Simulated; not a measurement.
## Geometry relaxation, with input and output: BSiH5Cl2 (part 1 of 2)

The run: geometry relaxation of BSiH5Cl2. Method and program: RHF/cc-pVDZ.

It belongs to a series of runs on one base structure; here: end point B relaxed. Figures and captions count atoms from 1; the log counts them from 0 in places.

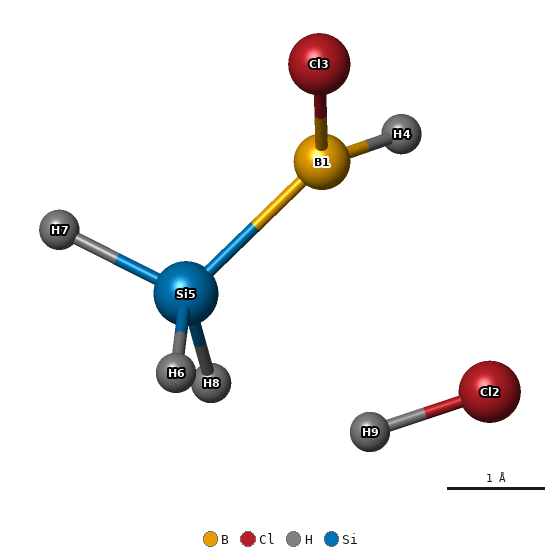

The structure as given in the input (ball-and-stick view, seen at a tilt; atoms are numbered from 1 in the order of the input). Bond lengths as drawn: B–Cl 1.78 Å, B–H 1.19 Å, B–Si 1.98 Å, Cl–H 1.32 Å and H–Si 1.49 Å.

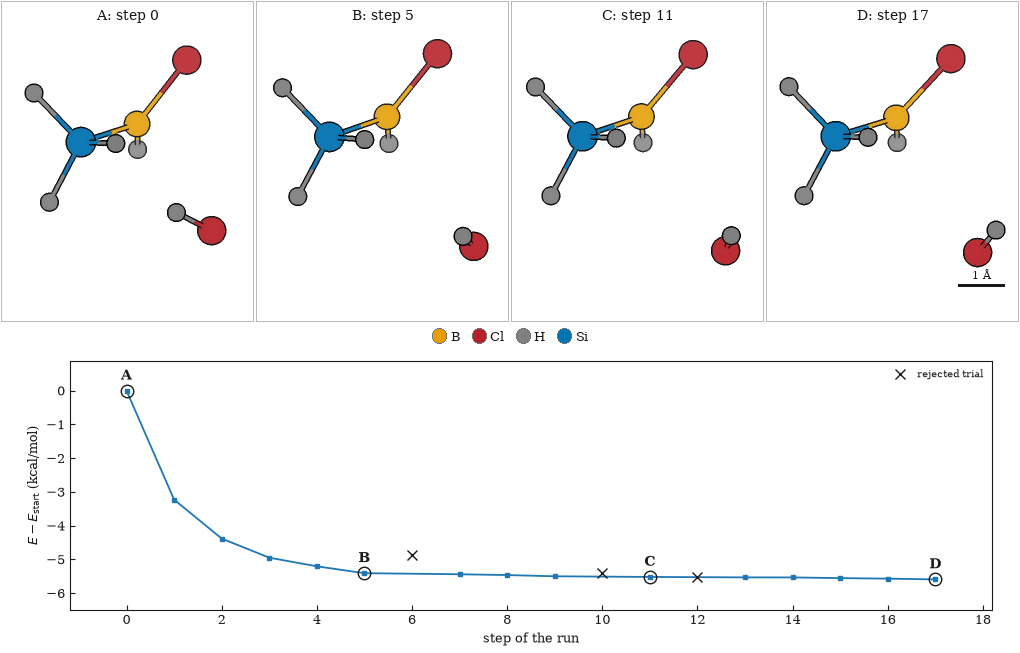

Frames of the relaxation (ball-and-stick view, seen at a tilt) above the curves, on which the letters mark them (the first geometry is step 0 here and step 1 in the log).

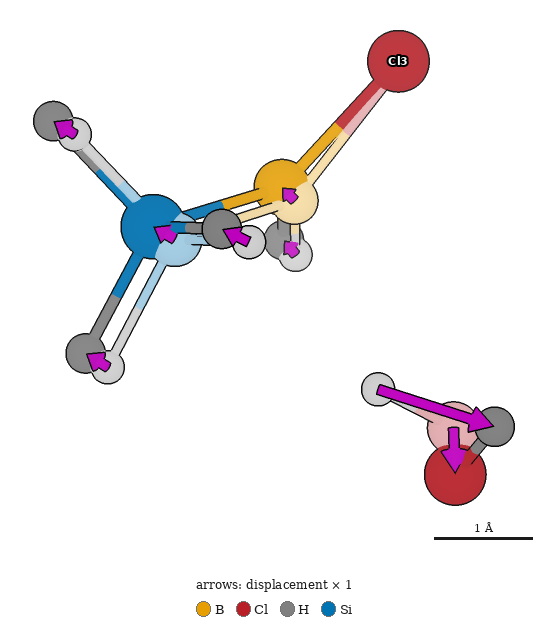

Start (faint) and end (solid) with the displacements as pink arrows, at true length (ball-and-stick view, seen at a tilt). The two geometries are laid on each other by the best rigid fit. H9 moves most after the best rigid fit: 1.28 Å. By element the largest moves are H 1.28 Å, Cl 0.49 Å, Si 0.26 Å, B 0.19 Å. Among the contacts that change: B1–Si5 1.983 → 2.046 Å, Cl2–H9 1.325 → 1.278 Å, Si5–H6 1.493 → 1.488 Å. The energy falls by 5.59 kcal/mol in 17 geometry steps. Largest force component: 1.4 eV/Å at the start, 0.016 eV/Å at the end. The line search rejected the trial steps at points 6, 10, 12 (counted from 0) and went back. (Atoms are counted from 1 in the order of the input.)

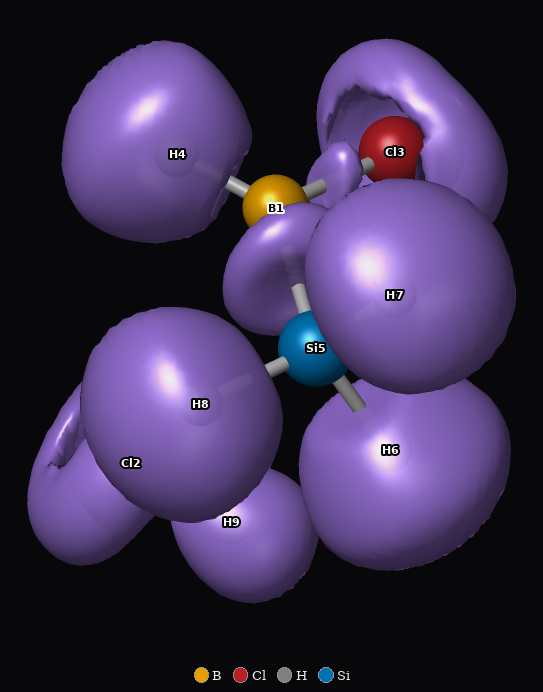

Isosurface of the ELF at 0.85 (purple), seen at an oblique angle. Only the valence region is drawn (cores and ρ < 0.01 e/Å³ removed). Values along some short contacts: B1···Cl2 (3.68 Å): the ELF is only about 0 between them; a non-bonded, intermolecular contact. B–Cl (1.77 Å): the ELF peaks at about 0.90 between the atoms (a polar covalent bond).

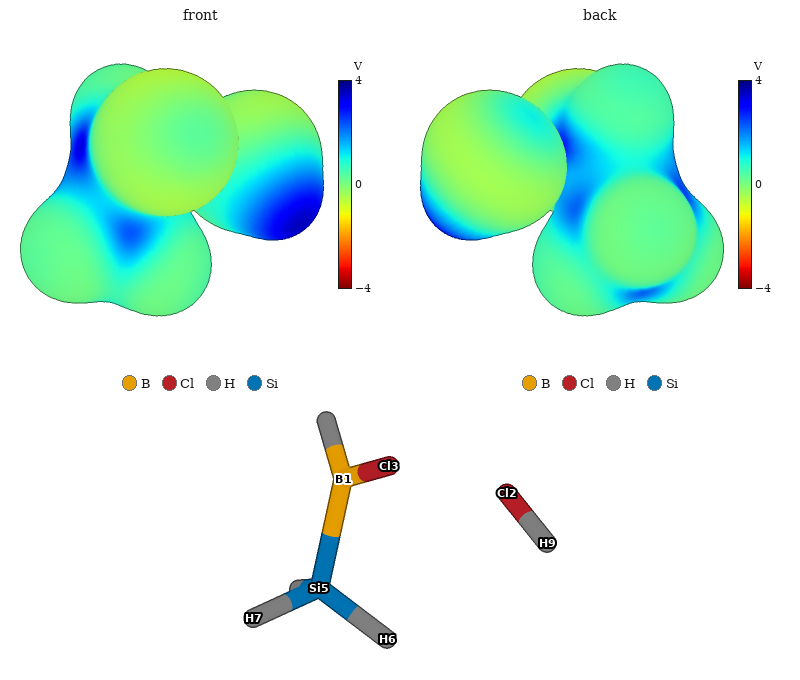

The molecular electrostatic potential painted on the density surface at 0.004 e/bohr³, seen at a tilt and from behind; the colour scale runs from red (negative) to blue (positive). The bare structure is drawn below in the same view.

The input and output of the run follow.

### The input
```yaml
crystal:
  periodic: [false, false, false]
  atoms:
    - { symbol: B, position_ang: [0.136876, 0.477131, -0.33696] }
    - { symbol: Cl, position_ang: [-0.176661, -0.385733, 2.58913] }
    - { symbol: Cl, position_ang: [1.552588, -0.435141, -0.903183] }
    - { symbol: H, position_ang: [-0.924177, -0.022288, -0.561487] }
    - { symbol: Si, position_ang: [0.430319, 2.27612, 0.444598] }
    - { symbol: H, position_ang: [1.494906, 2.209161, 1.48908] }
    - { symbol: H, position_ang: [0.895239, 3.215512, -0.613802] }
    - { symbol: H, position_ang: [-0.791227, 2.836448, 1.086305] }
    - { symbol: H, position_ang: [0.483838, 0.76109, 2.643119] }
basis:
  gaussian: { orbitals: cc-pVDZ }
hamiltonian:
  xc: hf
relax:
  f_tol: 0.03
  max_steps: 50
output:
  orbitals: {}
```

Launched with:
```bash
dft run input.yaml --threads 2 --pin off --max-ram 3072MiB --backend cpu --events-out ev --progress --plain --runs-dir out
```

### Log
```
The last accepted step is kept in [file] (removed where the run ends without a failure and the disk answers)
Engine: dft, aarch64-unknown-linux-gnu
Functional definition: HF
  exchange = exact_x
  correlation = 0
1034 factors; integrals over basis functions are off by at most 3.2e-4 eV
mean field evaluation 1: about -33619.1556 eV, gradient 1.8e1 eV
mean field evaluation 2: about -33619.2417 eV, gradient 1.8e1 eV
mean field evaluation 4: about -33620.8562 eV, gradient 2.3e0 eV
mean field evaluation 8: about -33620.8850 eV, gradient 1.2e-1 eV
mean field -33620.88511375 eV, -1235.5447388759 hartree, gradient 2.7e-5 eV, S^2 0.000000; 0 other end points of the search recorded, 0 dependent functions left out
the calculation of the forces begins
reference -33620.88511375 eV, -1235.5447388759 hartree; 29, 29 occupied and 64, 64 virtual orbitals, 1034 factors
relax step   1: F+E_penalty+E_count = -33620.88511375 eV  Δ(F+E_penalty+E_count) = +0.000e0 eV  max|allowed force component| = 1.362e0 eV/Å  Δτ_max = 0.0000 Å  (35 SCF iters, accepted)
these checks for a lower state are left out or cut short: starts, cluster_reference, orbital_swaps, neighbouring_geometries, increment
1034 factors; integrals over basis functions are off by at most 2.8e-4 eV
mean field evaluation 16: about -33621.0251 eV, gradient 6.6e-4 eV
mean field -33621.02507059 eV, -1235.5498821951 hartree, gradient 3.6e-5 eV, S^2 0.000000; 0 other end points of the search recorded, 0 dependent functions left out
[... from here on the field's lines of each further geometry are left out, up to the last ...]
relax step   2: F+E_penalty+E_count = -33621.02507059 eV  Δ(F+E_penalty+E_count) = -1.400e-1 eV  max|allowed force component| = 6.157e-1 eV/Å  Δτ_max = 0.1978 Å  (33 SCF iters, accepted)
relax step   3: F+E_penalty+E_count = -33621.07507194 eV  Δ(F+E_penalty+E_count) = -5.000e-2 eV  max|allowed force component| = 2.763e-1 eV/Å  Δτ_max = 0.1919 Å  (32 SCF iters, accepted)
relax step   4: F+E_penalty+E_count = -33621.09962231 eV  Δ(F+E_penalty+E_count) = -2.455e-2 eV  max|allowed force component| = 2.210e-1 eV/Å  Δτ_max = 0.2000 Å  (32 SCF iters, accepted)
relax step   5: F+E_penalty+E_count = -33621.11071988 eV  Δ(F+E_penalty+E_count) = -1.110e-2 eV  max|allowed force component| = 1.512e-1 eV/Å  Δτ_max = 0.1584 Å  (32 SCF iters, accepted)
relax step   6: F+E_penalty+E_count = -33621.11955136 eV  Δ(F+E_penalty+E_count) = -8.831e-3 eV  max|allowed force component| = 2.486e-2 eV/Å  Δτ_max = 0.2000 Å  (33 SCF iters, accepted)
relax step   7: F+E_penalty+E_count = -33621.09626697 eV  Δ(F+E_penalty+E_count) = +2.328e-2 eV  max|allowed force component| = 9.178e-1 eV/Å  Δτ_max = 0.1952 Å  (32 SCF iters, rejected (line search))
relax step   8: F+E_penalty+E_count = -33621.12093129 eV  Δ(F+E_penalty+E_count) = -1.380e-3 eV  max|allowed force component| = 1.408e-1 eV/Å  Δτ_max = 0.0950 Å  (32 SCF iters, accepted)
relax step   9: F+E_penalty+E_count = -33621.12194886 eV  Δ(F+E_penalty+E_count) = -1.018e-3 eV  max|allowed force component| = 1.482e-1 eV/Å  Δτ_max = 0.0799 Å  (32 SCF iters, accepted)
relax step  10: F+E_penalty+E_count = -33621.12353029 eV  Δ(F+E_penalty+E_count) = -1.581e-3 eV  max|allowed force component| = 4.847e-2 eV/Å  Δτ_max = 0.0759 Å  (32 SCF iters, accepted)
relax step  11: F+E_penalty+E_count = -33621.11931095 eV  Δ(F+E_penalty+E_count) = +4.219e-3 eV  max|allowed force component| = 2.073e-1 eV/Å  Δτ_max = 0.1122 Å  (32 SCF iters, rejected (line search))
relax step  12: F+E_penalty+E_count = -33621.12436615 eV  Δ(F+E_penalty+E_count) = -8.359e-4 eV  max|allowed force component| = 1.416e-2 eV/Å  Δτ_max = 0.0560 Å  (32 SCF iters, accepted)
relax step  13: F+E_penalty+E_count = -33621.12402350 eV  Δ(F+E_penalty+E_count) = +3.426e-4 eV  max|allowed force component| = 2.647e-1 eV/Å  Δτ_max = 0.0976 Å  (32 SCF iters, rejected (line search))
relax step  14: F+E_penalty+E_count = -33621.12493163 eV  Δ(F+E_penalty+E_count) = -5.655e-4 eV  max|allowed force component| = 2.829e-2 eV/Å  Δτ_max = 0.0476 Å  (32 SCF iters, accepted)
relax step  15: F+E_penalty+E_count = -33621.12498457 eV  Δ(F+E_penalty+E_count) = -5.294e-5 eV  max|allowed force component| = 8.920e-2 eV/Å  Δτ_max = 0.0482 Å  (32 SCF iters, accepted)
relax step  16: F+E_penalty+E_count = -33621.12587670 eV  Δ(F+E_penalty+E_count) = -8.921e-4 eV  max|allowed force component| = 1.711e-1 eV/Å  Δτ_max = 0.0729 Å  (32 SCF iters, accepted)
relax step  17: F+E_penalty+E_count = -33621.12656447 eV  Δ(F+E_penalty+E_count) = -6.878e-4 eV  max|allowed force component| = 1.027e-1 eV/Å  Δτ_max = 0.0255 Å  (33 SCF iters, accepted)
the calculation of the forces begins
reference -33621.12750766 eV, -1235.5536466878 hartree; 29, 29 occupied and 64, 64 virtual orbitals, 1034 factors
relax step  18: F+E_penalty+E_count = -33621.12750766 eV  Δ(F+E_penalty+E_count) = -9.432e-4 eV  max|allowed force component| = 1.646e-2 eV/Å  Δτ_max = 0.0566 Å  (33 SCF iters, accepted)
1034 factors; integrals over basis functions are off by at most 2.9e-4 eV
mean field -33621.12750766 eV, -1235.5536466878 hartree, gradient 3.9e-5 eV, S^2 0.000000; 1 other end points of the search recorded, 0 dependent functions left out
the calculation of the forces begins
reference -33621.12750766 eV, -1235.5536466878 hartree; 29, 29 occupied and 64, 64 virtual orbitals, 1034 factors
Total energy: -33621.12750766 eV, -1235.5536466878 hartree
Atom 0 at     0.165868     0.552896    -0.498372 Å, force    -0.012761    -0.007485    -0.008207 eV/Å
Atom 1 at    -0.434166    -0.311224     3.027357 Å, force     0.000388     0.001414    -0.000114 eV/Å
Atom 2 at     1.593800    -0.423439    -0.892715 Å, force     0.011950    -0.002058     0.006970 eV/Å
Atom 3 at    -0.885591     0.039287    -0.734076 Å, force     0.000060     0.011680     0.003395 eV/Å
Atom 4 at     0.419830     2.445124     0.238149 Å, force    -0.013469    -0.007909    -0.004721 eV/Å
Atom 5 at     1.480828     2.455467     1.281153 Å, force     0.016461     0.004405     0.014313 eV/Å
Atom 6 at     0.848566     3.334964    -0.878536 Å, force     0.000015     0.002489    -0.009297 eV/Å
Atom 7 at    -0.838752     2.985636     0.818036 Å, force    -0.004198     0.003388    -0.000190 eV/Å
Atom 8 at     0.751319    -0.146410     3.475804 Å, force     0.001555    -0.005924    -0.002150 eV/Å
Dipole moment:     0.053994     0.089853     0.194947 e Å
```

### Trajectory as extended XYZ (Å, eV, eV/Å), 18 frames, from step=1 to step=18
```
9
Properties=species:S:1:pos:R:3:forces:R:3 step=1 energy=-33620.88511
B     0.1369    0.4771   -0.3370   -0.1706  -0.8935  -0.6122
Cl   -0.1767   -0.3857    2.5891    0.6558   1.1343   0.2378
Cl    1.5526   -0.4351   -0.9032   -0.0080  -0.0105   0.0080
H    -0.9242   -0.0223   -0.5615    0.0454   0.0359   0.0106
Si    0.4303    2.2761    0.4446    0.1385   1.0894   0.1502
H     1.4949    2.2092    1.4891    0.0146   0.0079   0.0158
H     0.8952    3.2155   -0.6138   -0.0117   0.0131  -0.0027
H    -0.7912    2.8364    1.0863    0.0002  -0.0151  -0.0129
H     0.4838    0.7611    2.6431   -0.6642  -1.3616   0.2054
```

Time and hardware: a run of the calculation behind this (9 atoms in its input) needed 26 s (wall time) on 2 threads of Arm Neoverse V1, with a peak memory of 0.19 GiB. The host was shared, so the time is rough. The program was a development build.
